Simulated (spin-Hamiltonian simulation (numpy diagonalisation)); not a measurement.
# Zeeman diagram of V²⁺

Levels of a spin Hamiltonian for V²⁺ with the field along z. Spin S = 3/2; g = 1.9878, 1.9866 and 1.9871 along x, y and z; D = 552 MHz; E = 55.2 MHz.

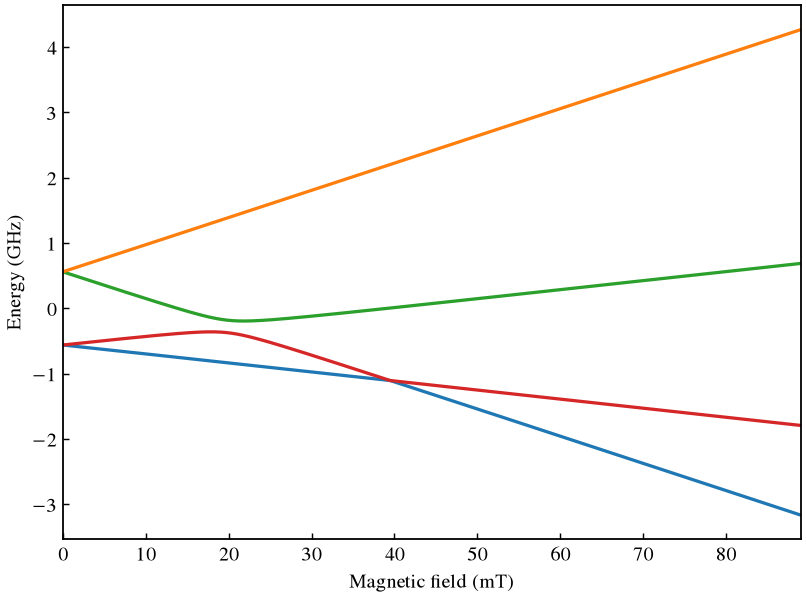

The diagram has 4 levels: 2S + 1 = 4 for the electron spin; the nucleus is left out. At zero field they fall into two groups, 1120 MHz apart. The splitting is the zero-field splitting of the electron spin. Levels 1 and 2, counted from below, cross at 39.5 mT. Levels 2 and 3, counted from below, come closest at 19.8 mT, where 191 MHz still part them.

Values given without a source come from calculations.
